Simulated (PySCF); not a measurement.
```xyz
8
charge 0, multiplicity 1
F    -1.3398    1.0881    0.9937
C    -0.8626    0.1383    0.1202
Ge    1.1078    0.1978    0.0966
H    -1.2122   -0.8581    0.4406
H    -1.2710    0.3317   -0.8865
H     1.6388   -0.8770   -0.8708
H     1.5724    1.5881   -0.3663
H     1.6351   -0.0733    1.5150
```

What structure does this define?

It has 8 atoms: 1 carbon, 5 hydrogen, 1 fluorine and 1 germanium (CH₅FGe). As SMILES it reads `F[CH2][GeH3]`. Among its groups: C–F bond. This geometry has Cs symmetry. Coordination: 1 C tetrahedral; 1 Ge tetrahedral.

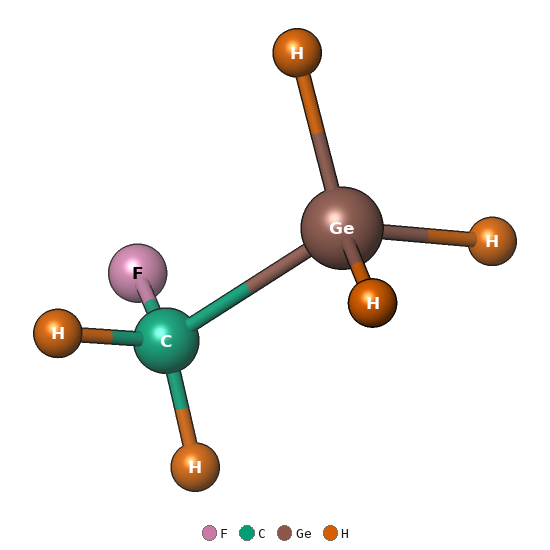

Source: calculation with PySCF.

Timing: the PySCF run behind this (8 atoms in its input) took 4.2 s of wall time on one thread of Arm Neoverse V1, with a peak memory of 0.43 GiB. The host was shared, so the time is rough.
